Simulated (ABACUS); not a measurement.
**Geometry relaxation of HfIn$_{4}$SiO$_{6}$ (part 1 of 5)**

The run: geometry relaxation of HfIn$_{4}$SiO$_{6}$ (P312, 12 atoms in the cell). Method and program: Kohn-Sham DFT of a periodic cell, r2SCAN, SG15 ONCV 1.2 PBE (ABACUS 3.10.1).

The structure was built on a prototype by a generator; it need not be a known phase. The run did not end well.

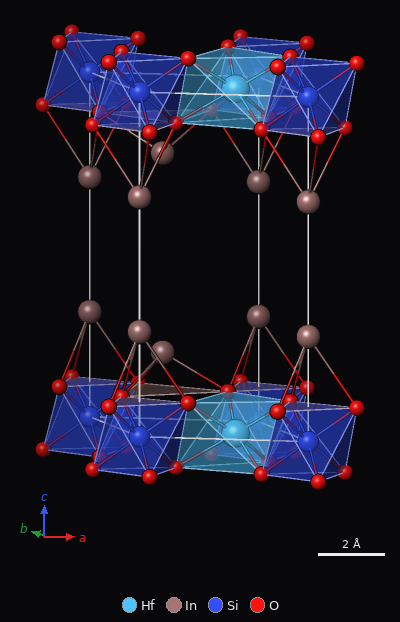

**Figure 1.** The input geometry (polyhedral view of the cell of the calculation, seen slightly off an axis; polyhedra are completed across the faces of the cell). An atom can appear more than once, as a periodic image.

Input:
```python
"""Relaxation by an ASE optimiser with ABACUS as a small file-based calculator."""
import re
import subprocess
import numpy as np
from ase.calculators.calculator import Calculator, all_changes
from ase.filters import FrechetCellFilter
from ase.io import read
from ase.optimize import FIRE
from ase.stress import full_3x3_to_voigt_6_stress
from ase.units import Bohr, GPa

atoms = read("POSCAR")
atoms = atoms[(-atoms.numbers).argsort(kind="stable")]  # ABACUS lists atoms element by element
pseudo = {'Hf': 'Hf_ONCV_PBE-1.2.upf', 'In': 'In_ONCV_PBE-1.2.upf', 'Si': 'Si_ONCV_PBE-1.2.upf', 'O': 'O_ONCV_PBE-1.2.upf'}
orbital = {'Hf': 'Hf_confined-atom_8au_3s2p2d2f.orb', 'In': 'In_confined-atom_8au_2s2p2d.orb', 'Si': 'Si_confined-atom_7au_2s2p1d.orb', 'O': 'O_confined-atom_6au_2s2p1d.orb'}
magmoms = None
kmesh = [4, 4, 2]
params = {
    'suffix': 'HfIn4SiO6',
    'calculation': 'scf',
    'basis_type': 'lcao',
    'pseudo_dir': './',
    'orbital_dir': './',
    'symmetry': 1,
    'dft_functional': 'MGGA_X_R2SCAN+MGGA_C_R2SCAN',
    'ecutwfc': 100,
    'pseudo_rcut': 7,
    'nspin': 1,
    'nbands': 71,
    'ks_solver': 'genelpa',
    'smearing_method': 'fd',
    'smearing_sigma': 0.00367493,
    'scf_thr': 1e-07,
    'scf_nmax': 100,
    'mixing_type': 'broyden',
    'mixing_beta': 0.7,
    'cal_force': 1,
    'cal_stress': 1,
    'mixing_tau': 1,
    'out_mul': 1,
}


def write_input(atoms):
    symbols = atoms.get_chemical_symbols()
    elements = list(dict.fromkeys(symbols))
    lines = ["ATOMIC_SPECIES"] + [f"{e} {atoms.get_masses()[symbols.index(e)]:.4f} {pseudo[e]}" for e in elements]
    if orbital:
        lines += ["", "NUMERICAL_ORBITAL"] + [orbital[e] for e in elements]
    lines += ["", "LATTICE_CONSTANT", f"{1 / Bohr:.10f}", "", "LATTICE_VECTORS"]
    lines += [" ".join(f"{x:.10f}" for x in v) for v in atoms.cell]
    lines += ["", "ATOMIC_POSITIONS", "Direct"]
    for e in elements:
        lines += ["", e, "0.0", str(symbols.count(e))]
        for i, p in enumerate(atoms.get_scaled_positions(wrap=False)):
            if symbols[i] == e:
                mag = "" if magmoms is None else " mag " + " ".join(str(x) for x in (magmoms[i] if isinstance(magmoms[i], list) else [magmoms[i]]))
                lines.append(" ".join(f"{x:.10f}" for x in p) + " 1 1 1" + mag)
    open("STRU", "w").write("\n".join(lines) + "\n")
    open("KPT", "w").write("K_POINTS\n0\nGamma\n%d %d %d 0 0 0\n" % tuple(kmesh))
    open("INPUT", "w").write("INPUT_PARAMETERS\n" + "".join(f"{k:<20s}{v}\n" for k, v in params.items()))


class Abacus(Calculator):
    implemented_properties = ["energy", "free_energy", "forces", "stress"]

    def calculate(self, atoms=None, properties=("energy",), system_changes=all_changes):
        super().calculate(atoms, properties, system_changes)
        write_input(self.atoms)
        subprocess.run(['mpirun', '-np', '4', 'abacus'], check=True)
        log = open("OUT.HfIn4SiO6/running_scf.log").read()
        if "charge density convergence is achieved" not in log:
            raise RuntimeError("SCF not converged")
        rows = lambda title, n: np.array([l.split()[-3:] for l in log.split(title)[-1].split("\n")[2:2 + n]], float)
        energy = float(re.findall(r"FINAL_ETOT_IS (\S+)", log)[-1])
        stress = -rows("TOTAL-STRESS", 3) / 10 * GPa  # ABACUS prints kbar, compression positive
        self.results = dict(energy=energy, free_energy=energy, forces=rows("TOTAL-FORCE", len(self.atoms)), stress=full_3x3_to_voigt_6_stress(stress))


atoms.calc = Abacus()
opt = FIRE(FrechetCellFilter(atoms), logfile="opt.log", trajectory="relax.traj")
print("optimiser converged:", opt.run(fmax=0.01, steps=60))
```

File POSCAR:
```
HfIn4SiO6
1.0
    5.2774300000      0.0000000000      0.0000000000
   -2.6387200000      4.5703900000      0.0000000000
    0.0000000000      0.0000000000     10.5590500000
Hf In Si O
1 4 1 6
Direct
    0.6666700000      0.3333300000      0.0000000000
    0.0000000000      0.0000000000      0.3044600000
    0.0000000000      0.0000000000      0.6955400000
    0.3333300000      0.6666700000      0.7891900000
    0.3333300000      0.6666700000      0.2108100000
    0.0000000000      0.0000000000      0.0000000000
    0.9730000000      0.7049600000      0.8997200000
    0.2950400000      0.0270000000      0.1002800000
    0.2950400000      0.2680400000      0.8997200000
    0.7319600000      0.7049600000      0.1002800000
    0.7319600000      0.0270000000      0.8997200000
    0.9730000000      0.2680400000      0.1002800000
```

File INPUT:
```
INPUT_PARAMETERS
suffix              HfIn4SiO6
calculation         scf
basis_type          lcao
pseudo_dir          ./
orbital_dir         ./
symmetry            1
dft_functional      MGGA_X_R2SCAN+MGGA_C_R2SCAN
ecutwfc             100
pseudo_rcut         7
nspin               1
nbands              71
ks_solver           genelpa
smearing_method     fd
smearing_sigma      0.00367493
scf_thr             1e-07
scf_nmax            100
mixing_type         broyden
mixing_beta         0.7
cal_force           1
cal_stress          1
mixing_tau          1
out_mul             1
```

File STRU:
```
ATOMIC_SPECIES
Hf 178.4900 Hf_ONCV_PBE-1.2.upf
In 114.8180 In_ONCV_PBE-1.2.upf
Si 28.0850 Si_ONCV_PBE-1.2.upf
O 15.9990 O_ONCV_PBE-1.2.upf

NUMERICAL_ORBITAL
Hf_confined-atom_8au_3s2p2d2f.orb
In_confined-atom_8au_2s2p2d.orb
Si_confined-atom_7au_2s2p1d.orb
O_confined-atom_6au_2s2p1d.orb

LATTICE_CONSTANT
1.8897261258

LATTICE_VECTORS
5.2273816015 0.0000025759 0.0000000055
-2.6136935226 4.5270458499 0.0000000080
0.0000000110 0.0000000247 10.5203358071

ATOMIC_POSITIONS
Direct

Hf
0.0
1
0.6666667841 0.3333329994 0.0000001342 1 1 1

In
0.0
4
-0.0000032856 0.0000005510 0.3023395144 1 1 1
-0.0000003954 0.0000037465 0.6976604655 1 1 1
0.3333336109 0.6666669617 0.7878858121 1 1 1
0.3333331822 0.6666665922 0.2121141535 1 1 1

Si
0.0
1
0.0000001325 -0.0000003910 0.0000000100 1 1 1

O
0.0
6
0.9685364974 0.7011249666 0.8988757312 1 1 1
0.2988749780 0.0314634816 0.1011242693 1 1 1
0.2988748978 0.2674113589 0.8988758513 1 1 1
0.7325885333 0.7011247921 0.1011241525 1 1 1
0.7325885367 0.0314634973 0.8988757387 1 1 1
0.9685365276 0.2674114423 0.1011241684 1 1 1
```

File KPT:
```
K_POINTS
0
Gamma
4 4 2 0 0 0
```

Hardware: 4 threads of Intel Xeon (Granite Rapids), 32 GiB of memory available, shared host.

Run as:
```bash
OMP_NUM_THREADS=1 python run_abacus.py > log
```

Log:
```
ABACUS v3.10.1

               Atomic-orbital Based Ab-initio Computation at UStc

 ------------------------------------------------------------------------------------

 READING GENERAL INFORMATION
                           global_out_dir = OUT.HfIn4SiO6/
                           global_in_card = INPUT
                               pseudo_dir = ./
                              orbital_dir = ./
                                    DSIZE = 4
                                    GSIZE = 1

 READING UNITCELL INFORMATION
                                    ntype = 4
                  lattice constant (Bohr) = 1.88973
              lattice constant (Angstrom) = 1

 READING ATOM TYPE 1
                               atom label = Hf
                      L=0, number of zeta = 3
                      L=1, number of zeta = 2
                      L=2, number of zeta = 2
                      L=3, number of zeta = 2
             number of atom for this type = 1

 READING ATOM TYPE 2
                               atom label = In
                      L=0, number of zeta = 2
                      L=1, number of zeta = 2
                      L=2, number of zeta = 2
             number of atom for this type = 4

 READING ATOM TYPE 3
                               atom label = Si
                      L=0, number of zeta = 2
                      L=1, number of zeta = 2
                      L=2, number of zeta = 1
             number of atom for this type = 1

 READING ATOM TYPE 4
                               atom label = O
                      L=0, number of zeta = 2
                      L=1, number of zeta = 2
                      L=2, number of zeta = 1
             number of atom for this type = 6

                        TOTAL ATOM NUMBER = 12
DIRECT COORDINATES
    atom                   x                   y                   z     mag                  vx                  vy                  vz
taud_Hf1            0.6666667841        0.3333329994        0.0000001342  0.0000        0.0000000000        0.0000000000        0.0000000000
taud_In1            0.9999967144        0.0000005510        0.3023395144  0.0000        0.0000000000        0.0000000000        0.0000000000
taud_In2            0.9999996046        0.0000037465        0.6976604655  0.0000        0.0000000000        0.0000000000        0.0000000000
taud_In3            0.3333336109        0.6666669617        0.7878858121  0.0000        0.0000000000        0.0000000000        0.0000000000
taud_In4            0.3333331822        0.6666665922        0.2121141535  0.0000        0.0000000000        0.0000000000        0.0000000000
taud_Si1            0.0000001325        0.9999996090        0.0000000100  0.0000        0.0000000000        0.0000000000        0.0000000000
taud_O1            0.9685364974        0.7011249666        0.8988757312  0.0000        0.0000000000        0.0000000000        0.0000000000
taud_O2            0.2988749780        0.0314634816        0.1011242693  0.0000        0.0000000000        0.0000000000        0.0000000000
taud_O3            0.2988748978        0.2674113589        0.8988758513  0.0000        0.0000000000        0.0000000000        0.0000000000
taud_O4            0.7325885333        0.7011247921        0.1011241525  0.0000        0.0000000000        0.0000000000        0.0000000000
taud_O5            0.7325885367        0.0314634973        0.8988757387  0.0000        0.0000000000        0.0000000000        0.0000000000
taud_O6            0.9685365276        0.2674114423        0.1011241684  0.0000        0.0000000000        0.0000000000        0.0000000000

                          Volume (Bohr^3) = 1680.06
                             Volume (A^3) = 248.959

 Lattice vectors: (Cartesian coordinate: in unit of a_0)
             +5.22738         +2.5759e-06            +5.5e-09
             -2.61369            +4.52705              +8e-09
             +1.1e-08           +2.47e-08            +10.5203
 Reciprocal vectors: (Cartesian coordinate: in unit of 2 pi/a_0)
              +0.1913           +0.110447        -4.59335e-10
          -1.0885e-07           +0.220895        -5.18624e-10
         -1.00011e-10        -2.25717e-10           +0.095054
 The esolver type has been set to : ksdft_lcao

                PAO radial cut off (Bohr) = 7

 Read in pseudopotential file is Hf_ONCV_PBE-1.2.upf
                     pseudopotential type = NC
          exchange-correlation functional = PBE
                 nonlocal core correction = 0
                        valence electrons = 26
                                     lmax = 3
                           number of zeta = 0
                     number of projectors = 8
                           L of projector = 0
                           L of projector = 0
                           L of projector = 1
                           L of projector = 1
                           L of projector = 2
                           L of projector = 2
                           L of projector = 3
                           L of projector = 3
 XC functional updated to : MGGA_X_R2SCAN+MGGA_C_R2SCAN
          exchange-correlation functional = MGGA_X_R2SCAN+MGGA_C_R2SCAN
                PAO radial cut off (Bohr) = 7

 Read in pseudopotential file is In_ONCV_PBE-1.2.upf
                     pseudopotential type = NC
          exchange-correlation functional = PBE
                 nonlocal core correction = 0
                        valence electrons = 13
                                     lmax = 2
                           number of zeta = 0
                     number of projectors = 6
                           L of projector = 0
                           L of projector = 0
                           L of projector = 1
                           L of projector = 1
                           L of projector = 2
                           L of projector = 2
 XC functional updated to : MGGA_X_R2SCAN+MGGA_C_R2SCAN
          exchange-correlation functional = MGGA_X_R2SCAN+MGGA_C_R2SCAN
                PAO radial cut off (Bohr) = 7

 Read in pseudopotential file is Si_ONCV_PBE-1.2.upf
                     pseudopotential type = NC
          exchange-correlation functional = PBE
                 nonlocal core correction = 0
                        valence electrons = 4
                                     lmax = 1
                           number of zeta = 0
                     number of projectors = 4
                           L of projector = 0
                           L of projector = 0
                           L of projector = 1
                           L of projector = 1
 XC functional updated to : MGGA_X_R2SCAN+MGGA_C_R2SCAN
          exchange-correlation functional = MGGA_X_R2SCAN+MGGA_C_R2SCAN
                PAO radial cut off (Bohr) = 7

 Read in pseudopotential file is O_ONCV_PBE-1.2.upf
                     pseudopotential type = NC
          exchange-correlation functional = PBE
                 nonlocal core correction = 0
                        valence electrons = 6
                                     lmax = 1
                           number of zeta = 0
                     number of projectors = 4
                           L of projector = 0
                           L of projector = 0
                           L of projector = 1
                           L of projector = 1
 XC functional updated to : MGGA_X_R2SCAN+MGGA_C_R2SCAN
          exchange-correlation functional = MGGA_X_R2SCAN+MGGA_C_R2SCAN
     initial pseudo atomic orbital number = 0

 SETUP THE ELECTRONS NUMBER
            electron number of element Hf = 26
      total electron number of element Hf = 26
            electron number of element In = 13
      total electron number of element In = 52
            electron number of element Si = 4
      total electron number of element Si = 4
             electron number of element O = 6
       total electron number of element O = 36
            AUTOSET number of electrons:  = 118
                           occupied bands = 59
                                   NLOCAL = 196
                                   NBANDS = 71
                                   NBANDS = 71
                                   NLOCAL = 196

%%%%%%%%%%%%%%%%%%%%%%%%%%%%%%%%%%%%%%%%%%%%%%%%%%%%%%%%%%%%%%%%%%%%%%%%%%%%%%%%%%%%%%%%%%%%%%%%%%%%%%%%%%
 Warning: the number of valence electrons in pseudopotential > 4 for Hf: [Xe] 4f14 5d2 6s2
 Warning: the number of valence electrons in pseudopotential > 3 for In: [Kr] 4d10 5s2 5p1
 Pseudopotentials with additional electrons can yield (more) accurate outcomes, but may be less efficient.
 If you're confident that your chosen pseudopotential is appropriate, you can safely ignore this warning.
%%%%%%%%%%%%%%%%%%%%%%%%%%%%%%%%%%%%%%%%%%%%%%%%%%%%%%%%%%%%%%%%%%%%%%%%%%%%%%%%%%%%%%%%%%%%%%%%%%%%%%%%%%

 SETUP THE PLANE WAVE BASIS
 energy cutoff for charge/potential (unit:Ry) = 400
            fft grid for charge/potential = [ 64, 64, 128 ]
                        fft grid division = [ 4, 4, 4 ]
        big fft grid for charge/potential = [ 16, 16, 32 ]
                                     nbxx = 2048
                                     nrxx = 131072

 SETUP PLANE WAVES FOR CHARGE/POTENTIAL
                    number of plane waves = 227083
                         number of sticks = 2713

 PARALLEL PW FOR CHARGE/POTENTIAL
     PROC   COLUMNS(POT)             PW
        1            678          56772
        2            679          56771
        3            679          56771
        4            677          56769
 --------------- sum -------------------
        4           2713         227083
                            number of |g| = 46618
                                  max |g| = 36.1819
                                  min |g| = 0

----------- Double Check Mixing Parameters Begin ------------
mixing_type: broyden
mixing_beta: 0.7
mixing_gg0: 1
mixing_gg0_min: 0.1
mixing_ndim: 8
----------- Double Check Mixing Parameters End ------------

 LATTICE VECTORS: (CARTESIAN COORDINATE: IN UNIT OF A0)
             +5.22738         +2.5759e-06            +5.5e-09
             -2.61369            +4.52705              +8e-09
             +1.1e-08           +2.47e-08            +10.5203
                       right hand lattice = 1
                                   NORM_A = 5.22738
                                   NORM_B = 5.22738
                                   NORM_C = 10.5203
                           ALPHA (DEGREE) = 90
                           BETA  (DEGREE) = 90
                           GAMMA (DEGREE) = 120

 The lattice vectors have been changed (STRU_SIMPLE.cif)

(for optimal symmetric configuration:)
                             BRAVAIS TYPE = 4
                     BRAVAIS LATTICE NAME = 04. Hexagonal cell
                                    ibrav = 4
                                    IBRAV = 4
                                  BRAVAIS = HEXAGONAL CELL
                       LATTICE CONSTANT A = 5.22738
                                C/A RATIO = 2.01254
Original cell was already a primitive cell.
                        ROTATION MATRICES = 24
              PURE POINT GROUP OPERATIONS = 2
                   SPACE GROUP OPERATIONS = 2
                                       C2 = 1
                                       C3 = 0
                                       C4 = 0
                                       C6 = 0
                                       S1 = 0
                                       S3 = 0
                                       S4 = 0
                                       S6 = 0
                              POINT GROUP = C_2
                                       C2 = 1
                                       C3 = 0
                                       C4 = 0
                                       C6 = 0
                                       S1 = 0
                                       S3 = 0
                                       S4 = 0
                                       S6 = 0
               POINT GROUP IN SPACE GROUP = C_2

 SETUP K-POINTS
                                    nspin = 1
                   Input type of k points = Monkhorst-Pack(Gamma)
                                   nkstot = 32
                       right hand lattice = 1
(for reciprocal lattice: )
                             BRAVAIS TYPE = 4
                     BRAVAIS LATTICE NAME = 04. Hexagonal cell
                                    ibrav = 4
                       right hand lattice = 1
(for k-lattice: )
                             BRAVAIS TYPE = 4
                     BRAVAIS LATTICE NAME = 04. Hexagonal cell
                                    ibrav = 4
                       right hand lattice = 1
                        ROTATION MATRICES = 24
                               nkstot_ibz = 14
K-POINTS REDUCTION ACCORDING TO SYMMETRY
     IBZ    DIRECT_X    DIRECT_Y    DIRECT_Z  WEIGHT  ibz2bz
       1  0.00000000  0.00000000  0.00000000  0.0312       0
       2  0.25000000  0.00000000  0.00000000  0.1250       1
       3  0.50000000  0.00000000  0.00000000  0.0625       2
       4  0.25000000  0.25000000  0.00000000  0.0625       5
       5  0.50000000  0.25000000  0.00000000  0.1250       6
       6 -0.25000000  0.25000000  0.00000000  0.0625       7
       7  0.50000000  0.50000000  0.00000000  0.0312      10
       8  0.00000000  0.00000000  0.50000000  0.0312      16
       9  0.25000000  0.00000000  0.50000000  0.1250      17
      10  0.50000000  0.00000000  0.50000000  0.0625      18
      11  0.25000000  0.25000000  0.50000000  0.0625      21
      12  0.50000000  0.25000000  0.50000000  0.1250      22
      13 -0.25000000  0.25000000  0.50000000  0.0625      23
      14  0.50000000  0.50000000  0.50000000  0.0312      26

                               nkstot now = 14
[... K-POINTS DIRECT COORDINATES: 14 rows ...]
```

The r2SCAN cell relaxation behind this (12 atoms in its input) was stopped at its time limit after 43 min of wall time on 4 MPI ranks of Intel Xeon 6975P-C (Granite Rapids). The machine was shared with other jobs.
